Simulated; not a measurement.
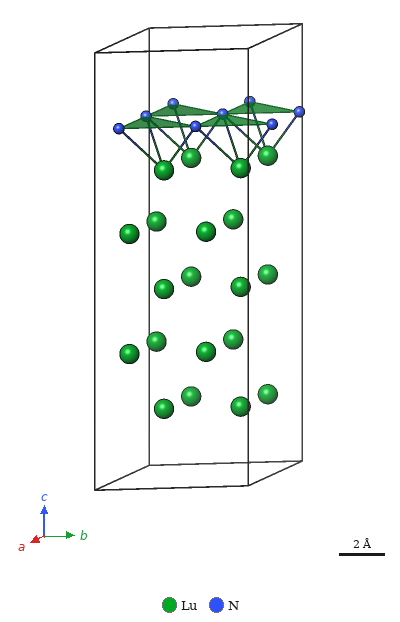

**Figure 1.** The starting structure (polyhedral view of the 2 × 2 repeat of the cell, with the vacuum cut short, seen slightly off an axis; polyhedra are completed across the faces of the cell). An atom can appear more than once, as a periodic image.

## Lu₅N: geometry relaxation (part 1 of 2)

System: Lu₅N (slab, 6 atoms in the cell).
Method: DFT PBE, scalar-relativistic, plane waves, PAW, no spin polarisation.

The input holds or restrains some coordinates. Forces given for the steps count only the free coordinates. It belongs to a series of runs on one base structure; here: N over the place (1/4, 2/4) of the surface cell, its height relaxed.

## The input
```yaml
crystal:
  lattice:
    - [3.506686488, 0.0, 0.0]
    - [-1.753343244, 3.0368795817, 0.0]
    - [0.0, 0.0, 29.923246382]
  atoms:
    - { symbol: Lu, position: [0.3333333333, 0.6666666667, 0.284060088] }
    - { symbol: Lu, position: [0.6666666667, 0.3333333333, 0.3753206271] }
    - { symbol: Lu, position: [0.3333333333, 0.6666666667, 0.4672684776] }
    - { symbol: Lu, position: [0.6666666667, 0.3333333333, 0.5590722394] }
    - { symbol: Lu, position: [0.3333333333, 0.6666666667, 0.6489515798] }
    - { symbol: "N", position: [0.5833333333, 1.1666666667, 0.7191311309] }
basis:
  ecutwfc: 420
kpoints:
  mp_grid: { grid: [9, 9, 1] }
hamiltonian:
  xc: pbe
scf:
  occupations: { method: gaussian, width: 0.1 }
output:
  forces: true
  eigenvalues: true
  write_density: true
  write_potential: true
  elf: true
  volumetric_format: npy
relax:
  adjacent_minimum: "off"
  f_tol: 0.02
  max_steps: 25
  constraints: [{ sites: [0, 1, 2, 3, 4] }, { site: 5, fix: xy }]
efield:
  axis: 3
  dipole_correction: true
  ramp_width: 0.04
```

Command:
```bash
dft run input.yaml --threads 4 --pin off --max-ram 10240MiB --backend cpu --events-out ev --progress --plain --runs-dir out
```

## What the program printed
```
Engine: dft, aarch64-unknown-linux-gnu
Pseudopotentials: kind: paw
Pseudopotential: Lu, paw, valence charge 25, recommended cutoff 420 eV (normal), Lu.paw
Pseudopotential: N, paw, valence charge 5, recommended cutoff 420 eV (normal), N.paw
Functional definition: PBE
  parameter kappa = 0.804
  parameter beta = 0.06672455060314922
  exchange = pbe_x(kappa = kappa, mu = beta*pi^2/3)
  correlation = pbe_c(beta = beta)
Crystal: 6 atoms, lattice volume = 318.664 Å³
Basis set: ecut = 420 eV, 6191 PW (Γ), exchange–correlation on 48×48×432 points (8 copies of the dense FFT grid, shifted against one another)
Bands: 78, of which v1, the nominal top of the filled ones, is band 65 counted from 1 (64 counted from 0)
Symmetry: 2 space group operations
Space group: Cm (ITA 8), of the structure as read, at distance tolerance 6.8e-5 Å
k-points: 25 of 81 (time reversal used)
Non-local potential: Lu, projectors of the file, l = 0: 3, l = 1: 2, l = 2: 2, l = 3: 3
Non-local potential: N, projectors of the file, l = 0: 2, l = 1: 2, l = 2: 1
PAW form: soft (Blöchl's): semilocal exchange-correlation on the pseudo side does not see the compensation charge
PAW one-centre angular grid: Lu, 590 points (default); XC on 64 Gauss nodes
PAW one-centre angular grid: N, 110 points (default); XC on 64 Gauss nodes
Initial density: superposition of atomic densities (neutral atoms: chi_scale 0, normalization atom), corrected by the library's trained network
Initial wavefunctions: pseudopotential atomic-orbital guess
Functional: x = pbe(κ = 0.804, μ = 0.2195149727645171), c = pbe(β = 0.06672455060314922)
SCF iter   1: F=—  HF=-74041.214253 eV  |F-HF|=—  |Δ(HF+E_count)|=         —  Δρ=1.15e-2  dr2=5.79e0  ethr=1.77e-3  p=-0.265 e·Å  D=-1.51e-1 V/Å  ΔV_dip=4.50 eV  dr2_dipole=6.14e-1  V_vac-E_F(+/−)=7.88/3.38 eV  ⟨swp⟩=7.8  Hψ=8614  notcnv=0
efield: sawtooth ramp at fractional position 0.9816 (placed from the atoms, in the widest stretch of the axis that holds none; the zero of the levels goes with the place), width 0.0400; the density the first Hamiltonian is built on has a dipole p = -0.265 e·Å; the dipole correction subtracts the counter field D = -1.51e-1 V/Å, which shifts the + side's vacuum level by +4.50 eV against the − side's; the planar-averaged density in the ramp window peaks in size at 2.3e-5 e/Å³
preconditioner: auto → LDOS  [metal: Δε(μ)=0.004 eV  Ē_g=11.761 eV  σ=0.100 eV  W_gap=0.02  n_scr=88 (ndim 8)  ℏωp=22.8 eV  f_vac=0.470  D(μ)=11.01/eV (n_scr^D=100)  β→1.0]
SCF iter   2: F=—  HF=-74041.154251 eV  |F-HF|=—  |Δ(HF+E_count)|=   6.00e-2  Δρ=6.44e-3  dr2=7.12e-1  ethr=1.77e-3  p=-0.275 e·Å  D=-1.56e-1 V/Å  ΔV_dip=4.67 eV  dr2_dipole=2.04e-1  V_vac-E_F(+/−)=8.06/3.40 eV  ⟨swp⟩=3.0  Hψ=2580  notcnv=0  defer=89
SCF iter   3: F=—  HF=-74041.153619 eV  |F-HF|=—  |Δ(HF+E_count)|=   6.32e-4  Δρ=1.77e-3  dr2=5.84e-2  ethr=5.47e-4  p=-0.273 e·Å  D=-1.55e-1 V/Å  ΔV_dip=4.63 eV  dr2_dipole=3.90e-2  V_vac-E_F(+/−)=8.04/3.40 eV  ⟨swp⟩=2.6  Hψ=2251  notcnv=0  defer=90
SCF iter   4: F=—  HF=-74041.153847 eV  |F-HF|=—  |Δ(HF+E_count)|=   2.29e-4  Δρ=5.76e-4  dr2=5.74e-3  ethr=4.49e-5  p=-0.273 e·Å  D=-1.55e-1 V/Å  ΔV_dip=4.64 eV  dr2_dipole=1.84e-3  V_vac-E_F(+/−)=8.04/3.40 eV  ⟨swp⟩=2.0  Hψ=2753  notcnv=0  defer=90
SCF iter   5: F=—  HF=-74041.154275 eV  |F-HF|=—  |Δ(HF+E_count)|=   4.28e-4  Δρ=3.64e-4  dr2=2.31e-3  ethr=4.41e-6  p=-0.274 e·Å  D=-1.55e-1 V/Å  ΔV_dip=4.65 eV  dr2_dipole=1.67e-4  V_vac-E_F(+/−)=8.05/3.40 eV  ⟨swp⟩=2.0  Hψ=3692  notcnv=0  defer=59
SCF iter   6: F=—  HF=-74041.154081 eV  |F-HF|=—  |Δ(HF+E_count)|=   1.94e-4  Δρ=1.88e-4  dr2=6.96e-4  ethr=1.78e-6  p=-0.274 e·Å  D=-1.56e-1 V/Å  ΔV_dip=4.66 eV  dr2_dipole=3.16e-4  V_vac-E_F(+/−)=8.06/3.40 eV  ⟨swp⟩=2.0  Hψ=2812  notcnv=0  defer=59
SCF iter   7: F=—  HF=-74041.154088 eV  |F-HF|=—  |Δ(HF+E_count)|=   6.34e-6  Δρ=8.74e-5  dr2=9.68e-5  ethr=5.36e-7  p=-0.275 e·Å  D=-1.56e-1 V/Å  ΔV_dip=4.67 eV  dr2_dipole=2.84e-5  V_vac-E_F(+/−)=8.06/3.39 eV  ⟨swp⟩=2.0  Hψ=2221  notcnv=0  defer=59
SCF iter   8: F=—  HF=-74041.154114 eV  |F-HF|=—  |Δ(HF+E_count)|=   2.63e-5  Δρ=4.37e-5  dr2=2.98e-5  ethr=7.45e-8  p=-0.275 e·Å  D=-1.56e-1 V/Å  ΔV_dip=4.67 eV  dr2_dipole=9.66e-6  V_vac-E_F(+/−)=8.07/3.39 eV  ⟨swp⟩=2.4  Hψ=3256  notcnv=0  defer=59
SCF iter   9: F=-74041.154110 eV  HF=-74041.154115 eV  |F-HF|=4.78e-6  |Δ(HF+E_count)|=   7.42e-7  Δρ=2.53e-5  dr2=2.55e-6  ethr=7.69e-9  p=-0.275 e·Å  D=-1.56e-1 V/Å  ΔV_dip=4.68 eV  dr2_dipole=1.25e-7  V_vac-E_F(+/−)=8.07/3.39 eV  ⟨swp⟩=22.7  Hψ=27719  notcnv=0
SCF 1 converged in 9 iterations: F = -74041.154110 eV  dr2 = 2.55e-6
  greatest PAW one-centre occupation: 0.998 electrons in one spin orbital (limit 2), on the Lu atom at site 3 (counted from 0), in its partial waves of l = 0
relax step   1: F+E_penalty+E_count = -74041.15410975 eV  Δ(F+E_penalty+E_count) = +0.000e0 eV  max|allowed force component| = 3.278e0 eV/Å  Δτ_max = 0.0000 Å  (9 SCF iters, dr2 threshold 1.00e-5 eV, accepted)
Initial density: handed on by an earlier stage of this run
Initial wavefunctions: those handed on with the density
SCF iter   1: F=—  HF=-74042.076501 eV  |F-HF|=—  |Δ(HF+E_count)|=         —  Δρ=2.99e-2  dr2=3.07e1  ethr=3.10e-3  p=-0.275 e·Å  D=-1.56e-1 V/Å  ΔV_dip=4.68 eV  dr2_dipole=1.82e1  V_vac-E_F(+/−)=8.18/3.51 eV  ⟨swp⟩=4.0  Hψ=4212  notcnv=0  defer=70
efield: sawtooth ramp at fractional position 0.9816 (handed on by an earlier solve), width 0.0400; the density the first Hamiltonian is built on has a dipole p = -0.275 e·Å; the dipole correction subtracts the counter field D = -1.56e-1 V/Å, which shifts the + side's vacuum level by +4.68 eV against the − side's; the planar-averaged density in the ramp window peaks in size at 7.0e-7 e/Å³
preconditioner: auto → LDOS  [metal: Δε(μ)=0.020 eV  Ē_g=11.827 eV  σ=0.100 eV  W_gap=0.11  n_scr=88 (ndim 8)  ℏωp=22.8 eV  f_vac=0.475  D(μ)=9.69/eV (n_scr^D=88)  β→1.0]
SCF iter   2: F=—  HF=-74041.934874 eV  |F-HF|=—  |Δ(HF+E_count)|=   1.42e-1  Δρ=2.49e-2  dr2=1.54e1  ethr=3.10e-3  p=-0.292 e·Å  D=-1.66e-1 V/Å  ΔV_dip=4.96 eV  dr2_dipole=1.10e1  V_vac-E_F(+/−)=8.21/3.25 eV  ⟨swp⟩=3.0  Hψ=2588  notcnv=0  defer=87
SCF iter   3: F=—  HF=-74041.830052 eV  |F-HF|=—  |Δ(HF+E_count)|=   1.05e-1  Δρ=7.00e-3  dr2=1.47e0  ethr=3.10e-3  p=-0.282 e·Å  D=-1.60e-1 V/Å  ΔV_dip=4.80 eV  dr2_dipole=1.06e0  V_vac-E_F(+/−)=8.14/3.34 eV  ⟨swp⟩=2.0  Hψ=1899  notcnv=0  defer=87
SCF iter   4: F=—  HF=-74041.834704 eV  |F-HF|=—  |Δ(HF+E_count)|=   4.65e-3  Δρ=1.66e-3  dr2=2.71e-2  ethr=1.13e-3  p=-0.276 e·Å  D=-1.57e-1 V/Å  ΔV_dip=4.69 eV  dr2_dipole=1.09e-2  V_vac-E_F(+/−)=8.07/3.38 eV  ⟨swp⟩=2.2  Hψ=2371  notcnv=0  defer=76
SCF iter   5: F=—  HF=-74041.833994 eV  |F-HF|=—  |Δ(HF+E_count)|=   7.10e-4  Δρ=7.98e-4  dr2=8.53e-3  ethr=2.09e-5  p=-0.275 e·Å  D=-1.56e-1 V/Å  ΔV_dip=4.68 eV  dr2_dipole=2.67e-3  V_vac-E_F(+/−)=8.06/3.38 eV  ⟨swp⟩=2.0  Hψ=3416  notcnv=0  defer=77
SCF iter   6: F=—  HF=-74041.832662 eV  |F-HF|=—  |Δ(HF+E_count)|=   1.33e-3  Δρ=4.71e-4  dr2=4.67e-3  ethr=6.56e-6  p=-0.274 e·Å  D=-1.56e-1 V/Å  ΔV_dip=4.66 eV  dr2_dipole=3.72e-3  V_vac-E_F(+/−)=8.04/3.38 eV  ⟨swp⟩=2.0  Hψ=2580  notcnv=0  defer=77
SCF iter   7: F=—  HF=-74041.832648 eV  |F-HF|=—  |Δ(HF+E_count)|=   1.36e-5  Δρ=1.38e-4  dr2=1.39e-4  ethr=3.59e-6  p=-0.273 e·Å  D=-1.55e-1 V/Å  ΔV_dip=4.64 eV  dr2_dipole=8.90e-5  V_vac-E_F(+/−)=8.02/3.38 eV  ⟨swp⟩=1.2  Hψ=2239  notcnv=0  defer=77
SCF iter   8: F=-74041.832654 eV  HF=-74041.832687 eV  |F-HF|=3.35e-5  |Δ(HF+E_count)|=   3.92e-5  Δρ=8.66e-5  dr2=3.69e-5  ethr=7.69e-8  p=-0.272 e·Å  D=-1.55e-1 V/Å  ΔV_dip=4.63 eV  dr2_dipole=1.43e-5  V_vac-E_F(+/−)=8.01/3.38 eV  ⟨swp⟩=23.8  Hψ=29001  notcnv=0
SCF 2 converged in 8 iterations: F = -74041.832654 eV  dr2 = 3.69e-5
[... from here on the iterations of each SCF are left out, up to the last one ...]
relax step   2: F+E_penalty+E_count = -74041.83265383 eV  Δ(F+E_penalty+E_count) = -6.785e-1 eV  max|allowed force component| = 3.678e0 eV/Å  Δτ_max = 0.1950 Å  (8 SCF iters, dr2 threshold 1.00e-4 eV, accepted)
efield: sawtooth ramp at fractional position 0.9816 (handed on by an earlier solve), width 0.0400; the density the first Hamiltonian is built on has a dipole p = -0.272 e·Å; the dipole correction subtracts the counter field D = -1.55e-1 V/Å, which shifts the + side's vacuum level by +4.63 eV against the − side's; the planar-averaged density in the ramp window peaks in size at 7.8e-7 e/Å³
preconditioner: auto → LDOS  [metal: Δε(μ)=0.015 eV  Ē_g=11.856 eV  σ=0.100 eV  W_gap=0.08  n_scr=88 (ndim 8)  ℏωp=22.8 eV  f_vac=0.481  D(μ)=9.66/eV (n_scr^D=88)  β→1.0]
SCF 3 converged in 9 iterations: F = -74042.572547 eV  dr2 = 2.80e-5
relax step   3: F+E_penalty+E_count = -74042.57254727 eV  Δ(F+E_penalty+E_count) = -7.399e-1 eV  max|allowed force component| = 3.846e0 eV/Å  Δτ_max = 0.1950 Å  (9 SCF iters, dr2 threshold 1.00e-4 eV, accepted)
efield: sawtooth ramp at fractional position 0.9816 (handed on by an earlier solve), width 0.0400; the density the first Hamiltonian is built on has a dipole p = -0.268 e·Å; the dipole correction subtracts the counter field D = -1.52e-1 V/Å, which shifts the + side's vacuum level by +4.55 eV against the − side's; the planar-averaged density in the ramp window peaks in size at 6.7e-7 e/Å³
preconditioner: auto → LDOS  [metal: Δε(μ)=0.024 eV  Ē_g=11.879 eV  σ=0.100 eV  W_gap=0.14  n_scr=88 (ndim 8)  ℏωp=22.8 eV  f_vac=0.486  D(μ)=10.37/eV (n_scr^D=100)  β→1.0]
SCF 4 converged in 10 iterations: F = -74043.305191 eV  dr2 = 5.86e-5
relax step   4: F+E_penalty+E_count = -74043.30519129 eV  Δ(F+E_penalty+E_count) = -7.326e-1 eV  max|allowed force component| = 3.581e0 eV/Å  Δτ_max = 0.1950 Å  (10 SCF iters, dr2 threshold 1.00e-4 eV, accepted)
efield: sawtooth ramp at fractional position 0.9816 (handed on by an earlier solve), width 0.0400; the density the first Hamiltonian is built on has a dipole p = -0.263 e·Å; the dipole correction subtracts the counter field D = -1.49e-1 V/Å, which shifts the + side's vacuum level by +4.47 eV against the − side's; the planar-averaged density in the ramp window peaks in size at 5.9e-7 e/Å³
preconditioner: auto → LDOS  [metal: Δε(μ)=0.006 eV  Ē_g=11.897 eV  σ=0.100 eV  W_gap=0.03  n_scr=88 (ndim 8)  ℏωp=22.8 eV  f_vac=0.492  D(μ)=10.93/eV (n_scr^D=100)  β→1.0]
SCF 5 converged in 8 iterations: F = -74043.928416 eV  dr2 = 1.97e-5
relax step   5: F+E_penalty+E_count = -74043.92841556 eV  Δ(F+E_penalty+E_count) = -6.232e-1 eV  max|allowed force component| = 2.699e0 eV/Å  Δτ_max = 0.1950 Å  (8 SCF iters, dr2 threshold 1.00e-4 eV, accepted)
efield: sawtooth ramp at fractional position 0.9816 (handed on by an earlier solve), width 0.0400; the density the first Hamiltonian is built on has a dipole p = -0.255 e·Å; the dipole correction subtracts the counter field D = -1.45e-1 V/Å, which shifts the + side's vacuum level by +4.33 eV against the − side's; the planar-averaged density in the ramp window peaks in size at 1.1e-6 e/Å³
preconditioner: auto → LDOS  [metal: Δε(μ)=0.001 eV  Ē_g=11.918 eV  σ=0.100 eV  W_gap=0.01  n_scr=88 (ndim 8)  ℏωp=22.8 eV  f_vac=0.497  D(μ)=10.79/eV (n_scr^D=100)  β→1.0]
SCF 6 converged in 7 iterations: F = -74044.309403 eV  dr2 = 1.31e-5
relax step   6: F+E_penalty+E_count = -74044.30940315 eV  Δ(F+E_penalty+E_count) = -3.810e-1 eV  max|allowed force component| = 1.097e0 eV/Å  Δτ_max = 0.1950 Å  (7 SCF iters, dr2 threshold 1.00e-4 eV, accepted)
efield: sawtooth ramp at fractional position 0.9816 (handed on by an earlier solve), width 0.0400; the density the first Hamiltonian is built on has a dipole p = -0.237 e·Å; the dipole correction subtracts the counter field D = -1.35e-1 V/Å, which shifts the + side's vacuum level by +4.04 eV against the − side's; the planar-averaged density in the ramp window peaks in size at 7.7e-7 e/Å³
preconditioner: auto → LDOS  [metal: Δε(μ)=0.010 eV  Ē_g=11.912 eV  σ=0.100 eV  W_gap=0.06  n_scr=88 (ndim 8)  ℏωp=22.8 eV  f_vac=0.500  D(μ)=10.35/eV (n_scr^D=100)  β→1.0]
SCF 7 converged in 6 iterations: F = -74044.367107 eV  dr2 = 5.47e-5
relax step   7: F+E_penalty+E_count = -74044.36710700 eV  Δ(F+E_penalty+E_count) = -5.770e-2 eV  max|allowed force component| = 7.411e-2 eV/Å  Δτ_max = 0.1106 Å  (6 SCF iters, dr2 threshold 1.00e-4 eV, accepted)
SCF iter   1: F=—  HF=-74044.367351 eV  |F-HF|=—  |Δ(HF+E_count)|=         —  Δρ=5.69e-4  dr2=6.40e-3  ethr=4.24e-5  p=-0.222 e·Å  D=-1.26e-1 V/Å  ΔV_dip=3.77 eV  dr2_dipole=3.24e-3  V_vac-E_F(+/−)=7.14/3.38 eV  ⟨swp⟩=2.0  Hψ=2509  notcnv=0  defer=6
efield: sawtooth ramp at fractional position 0.9816 (handed on by an earlier solve), width 0.0400; the density the first Hamiltonian is built on has a dipole p = -0.222 e·Å; the dipole correction subtracts the counter field D = -1.26e-1 V/Å, which shifts the + side's vacuum level by +3.77 eV against the − side's; the planar-averaged density in the ramp window peaks in size at 7.5e-7 e/Å³
preconditioner: auto → LDOS  [metal: Δε(μ)=0.043 eV  Ē_g=11.889 eV  σ=0.100 eV  W_gap=0.24  n_scr=88 (ndim 8)  ℏωp=22.8 eV  f_vac=0.500  D(μ)=10.75/eV (n_scr^D=100)  β→1.0]
SCF iter   2: F=—  HF=-74044.367050 eV  |F-HF|=—  |Δ(HF+E_count)|=   3.02e-4  Δρ=2.38e-4  dr2=1.48e-4  ethr=4.92e-6  p=-0.222 e·Å  D=-1.26e-1 V/Å  ΔV_dip=3.78 eV  dr2_dipole=2.72e-7  V_vac-E_F(+/−)=7.15/3.38 eV  ⟨swp⟩=2.0  Hψ=3445  notcnv=0  defer=7
SCF iter   3: F=—  HF=-74044.367146 eV  |F-HF|=—  |Δ(HF+E_count)|=   9.70e-5  Δρ=1.32e-4  dr2=8.91e-5  ethr=1.14e-7  p=-0.222 e·Å  D=-1.26e-1 V/Å  ΔV_dip=3.78 eV  dr2_dipole=1.25e-5  V_vac-E_F(+/−)=7.15/3.38 eV  ⟨swp⟩=3.0  Hψ=4513  notcnv=0  defer=7
SCF iter   4: F=—  HF=-74044.367460 eV  |F-HF|=—  |Δ(HF+E_count)|=   3.14e-4  Δρ=7.48e-5  dr2=1.93e-5  ethr=6.86e-8  p=-0.222 e·Å  D=-1.26e-1 V/Å  ΔV_dip=3.78 eV  dr2_dipole=6.42e-7  V_vac-E_F(+/−)=7.15/3.38 eV  ⟨swp⟩=3.0  Hψ=4181  notcnv=0  defer=7
SCF iter   5: F=—  HF=-74044.367436 eV  |F-HF|=—  |Δ(HF+E_count)|=   2.45e-5  Δρ=1.95e-5  dr2=1.72e-6  ethr=1.49e-8  p=-0.222 e·Å  D=-1.26e-1 V/Å  ΔV_dip=3.78 eV  dr2_dipole=2.48e-7  V_vac-E_F(+/−)=7.15/3.38 eV  ⟨swp⟩=3.0  Hψ=4288  notcnv=0  defer=7
SCF iter   6: F=—  HF=-74044.367437 eV  |F-HF|=—  |Δ(HF+E_count)|=   7.90e-7  Δρ=5.81e-6  dr2=1.03e-7  ethr=1.33e-9  p=-0.222 e·Å  D=-1.26e-1 V/Å  ΔV_dip=3.78 eV  dr2_dipole=5.95e-10  V_vac-E_F(+/−)=7.16/3.38 eV  ⟨swp⟩=3.0  Hψ=3845  notcnv=0  defer=7
SCF iter   7: F=—  HF=-74044.367437 eV  |F-HF|=—  |Δ(HF+E_count)|=   3.14e-7  Δρ=3.47e-6  dr2=1.34e-7  ethr=7.69e-11  p=-0.222 e·Å  D=-1.26e-1 V/Å  ΔV_dip=3.78 eV  dr2_dipole=5.25e-8  V_vac-E_F(+/−)=7.16/3.38 eV  ⟨swp⟩=19.7  Hψ=23198  notcnv=0
SCF iter   8: F=-74044.367437 eV  HF=-74044.367437 eV  |F-HF|=2.76e-8  |Δ(HF+E_count)|=   1.82e-8  Δρ=1.25e-6  dr2=1.46e-8  ethr=7.69e-11  p=-0.222 e·Å  D=-1.26e-1 V/Å  ΔV_dip=3.78 eV  dr2_dipole=3.20e-9  V_vac-E_F(+/−)=7.16/3.38 eV  ⟨swp⟩=10.2  Hψ=18418  notcnv=0
SCF 8 converged in 8 iterations: F = -74044.367437 eV  dr2 = 1.46e-8
relax step   8: F+E_penalty+E_count = -74044.36743709 eV  Δ(F+E_penalty+E_count) = -3.301e-4 eV  max|allowed force component| = 2.574e-3 eV/Å  Δτ_max = 0.0068 Å  (8 SCF iters, accepted)
```

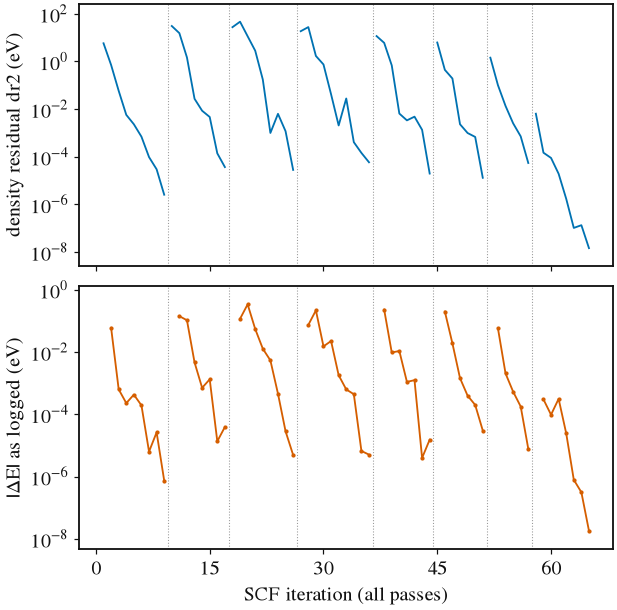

**Figure 2.** Convergence of the self-consistent field: density residual dr2 and size of the energy change against the SCF iteration. The dotted lines part the SCF passes of the relaxation: geometry steps, rejected trials and re-solves on a re-selected basis. The 8 passes take 6 to 10 iterations each, 65 in all.

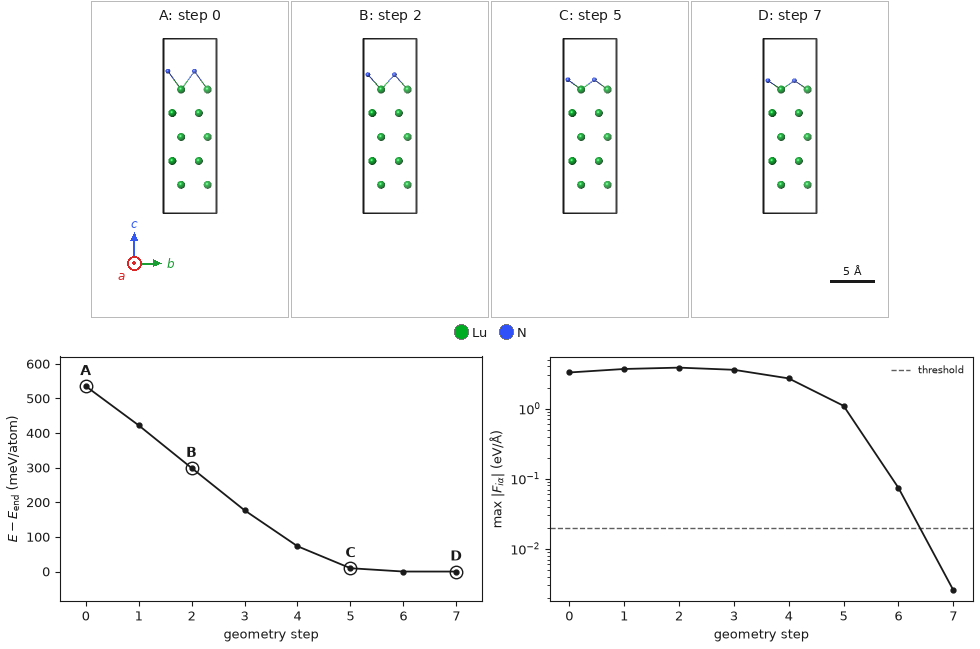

**Figure 3.** Frames of the restrained relaxation (ball-and-stick view of the 1 × 2 repeat of the cell, with the vacuum cut short, along the a axis) above the curves, on which the letters mark them (the first geometry is step 0 here and step 1 in the log).

Timing: the PBE relaxation behind this (6 atoms in its input) took 3.3 min of wall time on 4 threads of Arm Neoverse V2, with a peak memory of 1.1 GiB. The host was shared with other jobs. The program was a development build.
